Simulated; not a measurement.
# A thicker film of KF (110) from two thinner ones

In a field along its normal an insulating film takes a dipole p. Written as a length, p/(ε₀AE), it should grow by 1 − 1/ε for each ångström added.

How it was computed: unnamed code, plane waves with PAW datasets (the program's set soft_2), PBEsol; rocksalt films relaxed at a bulk in-plane lattice constant near the measured one, then held in weak fields of both signs with a dipole correction (A is the cell's area, E the outer field).

```tsv
run	distance between the outer atoms (Å)	p/(ε₀AE) (Å)
5 units	7.280	4.967
8 units	12.880	7.783
12 units	20.335	?
```

**Question.** What value belongs in the row marked “?”, and how far can the other rows tell?

Two rows fix a line: slope = (7.783 − 4.967) / (12.880 − 7.280) = 0.5029, intercept 1.3058. That slope means ε = 1/(1 − 0.5029) = 2.01. At 20.335 it gives 0.5029 × 20.335 + 1.3058 = 11.532 Å, beyond the rows fitted. Rounding of the rows alone allows about ±0.003 Å there; two rows can't show whether the line holds.

The run itself gives 11.538 Å: a miss of +0.006 Å, or 0.1 % of the value. The length is met to within 1 %, though ε is more sensitive than the length: the two thickest films give ε = 2.01.

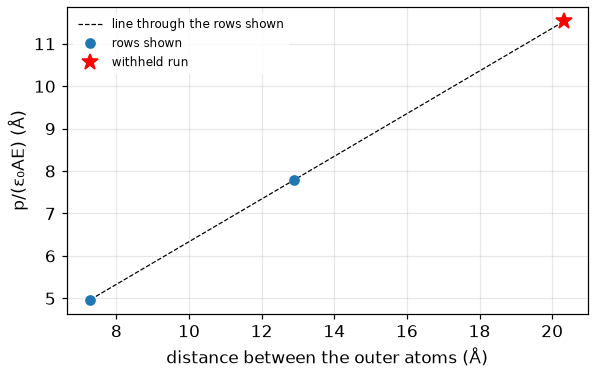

The fit and the withheld run.

**Limits.** This is the electronic response alone. A unit is one step of the cut along the normal (a plane, a pair of planes or a cell), and the layers relax along it, away from their bulk spacing where the functional's lattice constant differs from the one held.

Measured cost of this study's runs, whether or not they are used above (PBEsol, KF, k-mesh 8×6×1, cutoff 420 eV), all on 4 threads of Arm Neoverse V1, shared host:

| run | atoms | runs | wall time |
| --- | --- | --- | --- |
| relaxation of atoms | 10 | 3 | 44 to 50 s each |
| SCF | 10 | 3 | 16 to 19 s each |
| relaxation of atoms | 16 | 1 | 2 min |
| SCF | 16 | 3 | 39 to 45 s each |
| relaxation of atoms | 24 | 3 | 3.9 to 5.2 min each |
| SCF and DOS | 24 | 1 | 95 s |
| SCF | 24 | 2 | 1.8 min each |

[Logs are printed without paths, hosts, clocks, repeated set-up lines and the standing remarks that a program may print on its own settings, such as how far it seeks lower states.]
